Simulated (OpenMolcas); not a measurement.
**Run report: AlCl2F, single-point calculation (part 1 of 3)**

AlCl2F, SMILES [F][Al]([Cl])[Cl], computed with CASSCF/ANO-RCC-VDZP, DKH2 (OpenMolcas 26.06).

The geometry comes from this level: GFN2-xTB.

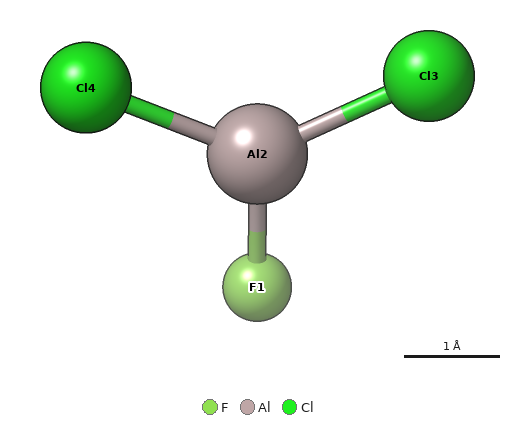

Fig. 1: The input geometry (ball-and-stick view, seen at an oblique angle; atoms are numbered from 1 in the order of the input). Sticks mark near contacts. Bond lengths as drawn: Al–Cl 2.02 Å and Al–F 1.65 Å.

Input:
```
* AlCl2F CASSCF
&GATEWAY
Coord=coord.xyz
Basis=ANO-RCC-MB
Group=NoSym
&SEWARD
&RASSCF
FileOrb=$CurrDir/step1.ScfOrb
Spin=1
Nactel=4 0 0
Inactive=26
Ras2=4
OrbListing=Nothing
>>> COPY $Project.RunFile RUNFIL1
>>> COPY $Project.RasOrb INPORB
&GATEWAY
Coord=coord.xyz
Basis=ANO-RCC-VDZP
Group=NoSym
&SEWARD
>>> COPY $Project.RunFile RUNFIL2
&EXPBAS
&RASSCF
FileOrb=$Project.ExpOrb
Spin=1
Nactel=4 0 0
Inactive=26
Ras2=4
OrbListing=Nothing
OrbAppear=Compact
```

File coord.xyz:
```
4

F      0.084610     0.379070     1.643230
Al     0.002880     0.008800     0.032640
Cl     1.230480    -1.457880    -0.612840
Cl    -1.317980     1.070000    -1.063040
```

Launched with:
```bash
export MOLCAS_MEM=1860
pymolcas step2.input > step2.log
```

Output:
```
--- Start Module: gateway ---

                                              &GATEWAY

                       available to each process: 1.9 GB of memory, 1 thread

++    Symmetry information:
      ---------------------

                    Character Table for C1

                             E
                    a        1  x, y, xy, Rz, z, xz, Ry, yz, Rx, I
--

++    Basis set information:
      ----------------------

      Basis set label: F.ANO-RCC...2S1P.

      Electronic valence basis set:
      ------------------
      Associated Effective Charge   9.000000 au
      Associated Actual Charge      9.000000 au
      Nuclear Model: Point charge

      Shell  nPrim  nBasis  Cartesian Spherical Contaminant
         s      14       2        X
         p       9       1        X

      Basis set label: AL.ANO-RCC...3S2P.

      Electronic valence basis set:
      ------------------
      Associated Effective Charge  13.000000 au
      Associated Actual Charge     13.000000 au
      Nuclear Model: Point charge

      Shell  nPrim  nBasis  Cartesian Spherical Contaminant
         s      17       3        X
         p      12       2        X

      Basis set label: CL.ANO-RCC...3S2P.

      Electronic valence basis set:
      ------------------
      Associated Effective Charge  17.000000 au
      Associated Actual Charge     17.000000 au
      Nuclear Model: Point charge

      Shell  nPrim  nBasis  Cartesian Spherical Contaminant
         s      17       3        X
         p      12       2        X
--

++    Molecular structure info:
      -------------------------

                    ************************************************
                    **** Cartesian Coordinates / bohr, angstrom ****
                    ************************************************

     Center  Label                x              y              z                     x              y              z
        1      F1               0.159890       0.716338       3.105255              0.084610       0.379070       1.643230
        2      AL2              0.005442       0.016630       0.061681              0.002880       0.008800       0.032640
        3      CL3              2.325270      -2.754994      -1.158100              1.230480      -1.457880      -0.612840
        4      CL4             -2.490621       2.022007      -2.008854             -1.317980       1.070000      -1.063040

                    ***************************************
                    *    InterNuclear Distances / bohr    *
                    ***************************************

               1 F1            2 AL2           3 CL3           4 CL4
    1 F1       0.000000
    2 AL2      3.126786        0.000000
    3 CL3      5.908910        3.814625        0.000000
    4 CL4      5.906276        3.813002        6.836398        0.000000

                    *******************************************
                    *    InterNuclear Distances / angstrom    *
                    *******************************************

               1 F1            2 AL2           3 CL3           4 CL4
    1 F1       0.000000
    2 AL2      1.654624        0.000000
    3 CL3      3.126860        2.018612        0.000000
    4 CL4      3.125466        2.017754        3.617666        0.000000
--

            Nuclear Potential Energy            247.38459543 au

--- Stop Module: gateway /rc=_RC_ALL_IS_WELL_ ---

--- Start Module: seward ---

                                              &SEWARD

                       available to each process: 1.9 GB of memory, 1 thread

               SEWARD will generate:
                  Multipole Moment integrals up to order  2
                  Kinetic Energy integrals
                  Nuclear Attraction integrals (point charge)
                  One-Electron Hamiltonian integrals
                  Velocity integrals
                  Relativistic Douglas-Kroll-Hess integrals:
                    - Parametrization         : EXP
                    - DKH order of Hamiltonian: 2
                    - DKH order of Properties : 0
                         - multipole moment operators
                         - electric potential operators
                         - contact operators
                  Orbital angular momentum around ( -0.0224  -0.0998  -0.4321 )
                  Velocity quadrupole around ( -0.0224  -0.0998  -0.4321 )
                  Atomic mean-field integrals
                  Two-Electron Repulsion integrals

                   Integrals are discarded if absolute value <: 1.00E-14
                   Integral cutoff threshold is set to       <: 1.00E-16

            Nuclear Potential Energy            247.38459543 au

      Basis set specifications :
      Symmetry species         a
      Basis functions           32

--- Stop Module: seward /rc=_RC_ALL_IS_WELL_ ---
--- Module seward spent 1 second ---

--- Start Module: rasscf ---

                                              &RASSCF

                       available to each process: 1.9 GB of memory, 1 thread

      Header of the ONEINT file:
      --------------------------

      OrdInt status: non-squared

      Cartesian coordinates in angstrom:
      -----------------------------------------------------
      No.  Label        X            Y            Z
      -----------------------------------------------------
       1   F1         0.08461000   0.37907000   1.64323000
       2   AL2        0.00288000   0.00880000   0.03264000
       3   CL3        1.23048000  -1.45788000  -0.61284000
       4   CL4       -1.31798000   1.07000000  -1.06304000
      -----------------------------------------------------
      Nuclear repulsion energy =  247.38459543

++    Wave function specifications:
      -----------------------------

      Number of closed shell electrons          52
      Number of electrons in active shells       4
      Max number of holes in RAS1 space          0
      Max nr of electrons in RAS3 space          0
      Number of inactive orbitals               26
      Number of active orbitals                  4
      Number of secondary orbitals               2
      Spin quantum number                      0.0
      State symmetry                             1
--

++    Orbital specifications:
      -----------------------

      Symmetry species                           1
                                                 a
      Frozen orbitals                            0
      Inactive orbitals                         26
      Active orbitals                            4
      RAS1 orbitals                              0
      RAS2 orbitals                              4
      RAS3 orbitals                              0
      Secondary orbitals                         2
      Deleted orbitals                           0
      Number of basis functions                 32
--

++    CI expansion specifications:
      ----------------------------

      Number of CSFs                            20
      Number of spin combinations               21
      Number of determinants                    36
      Number of root(s) required                 1
      Root chosen for geometry opt.              1
      CI root used                               1

      highest root included in the CI            1
      max. size of the explicit Hamiltonian     20
--

++    Optimization specifications:
      ----------------------------

      RASSCF algorithm: Conventional
      Maximum number of macro iterations       200
      Maximum number of SX iterations          100
      Threshold for RASSCF energy            1.000E-08
      Threshold for max MO rotation          1.000E-01
      Threshold for max BLB element          1.000E-04
      Level shift parameter                  5.000E-01
      Make Quasi-Newton update
--

      The MO-coefficients are taken from the file:
      step1.ScfOrb
      Title: SCF orbitals

      Total molecular charge    0.00

      ************************************************************************************************************************
      *                                            Wave function control section                                             *
      ************************************************************************************************************************

                                         RASSCF iterations: Energy and convergence statistics
                                         ----------------------------------------------------

          iter iter root      energy       change     param      element    value   shift minimum  type update hh:mm:ss
 Nr of preliminary CI iterations:   1
 ###############################################################################
 ###    WARNING: Large orbital rotation.                                     ###
 ###############################################################################
      Molecular orbital  24 of symmetry 1 MO space 1  weight is    0.429878
 ###############################################################################
 ###    WARNING: Large orbital rotation.                                     ###
 ###############################################################################
      Molecular orbital  28 of symmetry 1 MO space 2  weight is    0.325086
      Total energies have been shifted. Add                -1000.00 au
        1   1    5    1  -263.77262691    0.00E+00   7.55E-01*  25  29 1  4.91E-03*  0.00   0.00    SX    NO    0:00:00
        2   1    7    1  -263.77762540   -5.00E-03*  2.35E-01*  23  30 1 -8.12E-03*  0.00   0.00    SX    NO    0:00:00
        3   1    6    1  -263.77872994   -1.10E-03*  3.12E-02   28  32 1  3.31E-03*  0.00   0.00    SX    NO    0:00:00
        4   1    6    1  -263.77880124   -7.13E-05*  1.67E-02   28  32 1  1.03E-03*  0.00   0.00    SX    NO    0:00:00
        5   1    5    1  -263.77881857   -1.73E-05*  1.73E-02   24  32 1 -5.17E-04*  0.00   2.09    LS   YES    0:00:00
        6   1    5    1  -263.77882528   -6.71E-06* -5.55E-03   26  30 1  4.76E-04*  0.00   1.08    QN   YES    0:00:00
        7   1    5    1  -263.77882642   -1.14E-06* -5.47E-03   26  30 1  3.09E-04*  0.00   2.00    LS   YES    0:00:00
        8   1    5    1  -263.77882679   -3.78E-07* -1.31E-03   24  32 1  1.55E-04*  0.00   1.01    QN   YES    0:00:00
        9   1    5    1  -263.77882699   -1.96E-07* -8.38E-03   28  32 1  6.32E-05   0.00   2.50    QN   YES    0:00:00
       10   1    5    1  -263.77882792   -9.33E-07* -3.00E-01*  26  30 1 -3.96E-04*  0.00   2.50    QN   YES    0:00:00
       11   1    7    1  -263.77876247    6.55E-05* -1.19E-01*  26  30 1 -1.58E-02*  0.00   0.47    QN   YES    0:00:00
       12   1    7    1  -263.77883964   -7.72E-05*  1.56E-02   26  30 1 -9.64E-03*  0.00   1.35    QN   YES    0:00:00
       13   1    7    1  -263.77884857   -8.93E-06*  6.33E-03   26  30 1 -8.74E-03*  0.00   1.22    QN   YES    0:00:00
       14   1    7    1  -263.77885095   -2.38E-06*  4.93E-03   26  30 1 -8.44E-03*  0.00   1.82    QN   YES    0:00:00
       15   1    7    1  -263.77885375   -2.80E-06*  5.16E-03   26  30 1 -8.05E-03*  0.00   1.92    QN   YES    0:00:00
       16   1    7    1  -263.77885856   -4.81E-06*  2.26E-02   26  30 1 -7.73E-03*  0.00   2.50    QN   YES    0:00:00
       17   1    7    1  -263.77887278   -1.42E-05* -8.61E-02   26  30 1 -7.63E-03*  0.00   2.50    QN   YES    0:00:00
       18   1    7    1  -263.77891753   -4.48E-05* -2.17E-01*  24  32 1 -1.02E-02*  0.00   2.50    QN   YES    0:00:00
       19   1    7    1  -263.77895113   -3.36E-05*  6.50E-02   24  32 1 -1.69E-02*  0.00   0.68    QN   YES    0:00:00
       20   1    7    1  -263.77903747   -8.63E-05* -3.30E-02   24  32 1 -1.41E-02*  0.00   1.54    QN   YES    0:00:00
       21   1    7    1  -263.77914124   -1.04E-04* -8.13E-02   24  32 1 -1.23E-02*  0.00   2.50    QN   YES    0:00:00
       22   1    8    1  -263.77934835   -2.07E-04*  1.53E-01*  25  29 1  1.28E-02*  0.00   2.50    QN   YES    0:00:00
       23   1    8    1  -263.77970136   -3.53E-04* -1.97E-01*  25  29 1  1.37E-02*  0.00   2.19    QN   YES    0:00:00
       24   1   11    1  -263.78014821   -4.47E-04* -2.33E-01*  25  29 1  1.35E-02*  0.00   1.99    QN   YES    0:00:00
       25   1    9    1  -263.78062799   -4.80E-04* -1.97E-01*  25  29 1  1.29E-02*  0.00   1.25    QN   YES    0:00:00
       26   1    9    1  -263.78112925   -5.01E-04* -1.01E-01*  24  30 1 -1.21E-02*  0.00   1.26    QN   YES    0:00:00
       27   1   10    1  -263.78206026   -9.31E-04*  1.37E-01*  26  30 1  1.37E-02*  0.00   2.03    QN   YES    0:00:00
       28   1   10    1  -263.78319840   -1.14E-03* -1.34E-01*  26  30 1  1.58E-02*  0.00   1.77    QN   YES    0:00:00
       29   1   11    1  -263.78464997   -1.45E-03* -9.69E-02   24  32 1  1.59E-02*  0.00   1.21    QN   YES    0:00:00
       30   1   11    1  -263.78505931   -4.09E-04* -6.40E-02   24  32 1  1.45E-02*  0.00   1.40    QN   YES    0:00:00
       31   1    9    1  -263.78508207   -2.28E-05* -7.91E-02   24  32 1  1.24E-02*  0.00   0.57    SX   YES    0:00:00
       32   1    9    1  -263.78652355   -1.44E-03* -1.13E-01*  25  29 1 -5.97E-03*  0.00   1.84    QN   YES    0:00:00
       33   1    9    1  -263.78737809   -8.55E-04* -5.29E-02   26  30 1  4.72E-03*  0.00   1.44    QN   YES    0:00:00
       34   1    9    1  -263.78763605   -2.58E-04* -3.02E-02   26  32 1  2.21E-03*  0.00   1.37    QN   YES    0:00:00
       35   1    9    1  -263.78769548   -5.94E-05*  2.46E-02   26  32 1  1.42E-03*  0.00   1.48    QN   YES    0:00:00
       36   1    8    1  -263.78771655   -2.11E-05*  6.90E-03   20  30 1 -6.35E-04*  0.00   1.24    QN   YES    0:00:00
       37   1    7    1  -263.78772112   -4.57E-06*  2.58E-03   20  30 1 -3.72E-04*  0.00   0.99    QN   YES    0:00:00
       38   1    7    1  -263.78772193   -8.12E-07* -9.69E-04   20  30 1 -8.07E-05   0.00   1.08    QN   YES    0:00:00
       39   1    6    1  -263.78772202   -8.42E-08* -3.57E-04   28  32 1 -2.98E-05   0.00   1.33    QN   YES    0:00:00
       40   1    6    1  -263.78772203   -1.59E-08*  2.18E-04   24  32 1 -2.00E-05   0.00   1.36    QN   YES    0:00:00
       41   1    5    1  -263.78772204   -5.18E-09  -2.83E-04   24  32 1 -1.05E-05   0.00   1.68    QN   YES    0:00:00
      Convergence after 41 iterations
       42   1    5    1  -263.78772204   -3.44E-09  -2.83E-04   21  30 1  7.44E-06   0.00   1.68    QN   YES    0:00:00

      ************************************************************************************************************************
                                                      Wave function printout:
                       occupation of active orbitals, and spin coupling of open shells (u,d: Spin up or down)
      ************************************************************************************************************************

      Note: transformation to natural orbitals
      has been made, which may change the order of the CSFs.

      printout of CI-coefficients larger than  0.05 for root  1
      energy=   -1263.787722
      conf/sym  1111     Coeff  Weight
             1  2200  -0.99309 0.98623
             8  2002   0.06747 0.00455
            10  udud   0.05036 0.00254
            15  uudd  -0.06354 0.00404

      Natural orbitals and occupation numbers for root  1
      sym 1:   1.988607   1.983103   0.010949   0.017341

      ************************************************************************************************************************
      *                                                    Final results                                                     *
      ************************************************************************************************************************

++    Final optimization conditions:
      ------------------------------

      Average CI energy                           -1263.78772204
      RASSCF energy for state  1                  -1263.78772204
      Super-CI energy                                -0.00000000
      RASSCF energy change                           -0.00000000
      Max change in MO coefficients               3.247E-04
      Max non-diagonal density matrix element    -2.826E-04
      Maximum BLB matrix element                  7.445E-06
      (orbital pair  21,  30 in symmetry   1)
      Norm of electronic gradient            1.824E-05
--

      Final state energy(ies):
      ------------------------

::    RASSCF root number  1 Total energy:  -1263.78772204
      Von Neumann Entropy (Root   1) =  0.12085

      Mulliken population analysis for root number:  1
      -----------------------------------------------

++    Molecular charges:
      ------------------

      Mulliken charges per centre
      ---------------------------

                F1      AL2     CL3     CL4
      Total    9.5757 11.4700 17.4771 17.4773

      N-E     -0.5757  1.5300 -0.4771 -0.4773

      Total electronic charge=   56.000000

      Total            charge=   -0.000000
--

      Expectation values of various properties for root number:  1
      -----------------------------------------------------------

++    Molecular properties:
      ---------------------
```

The OpenMolcas run behind this (4 atoms in its input) took 11 s of wall time on one thread of Arm Neoverse V2. The host was shared with other jobs, which can slow a run.
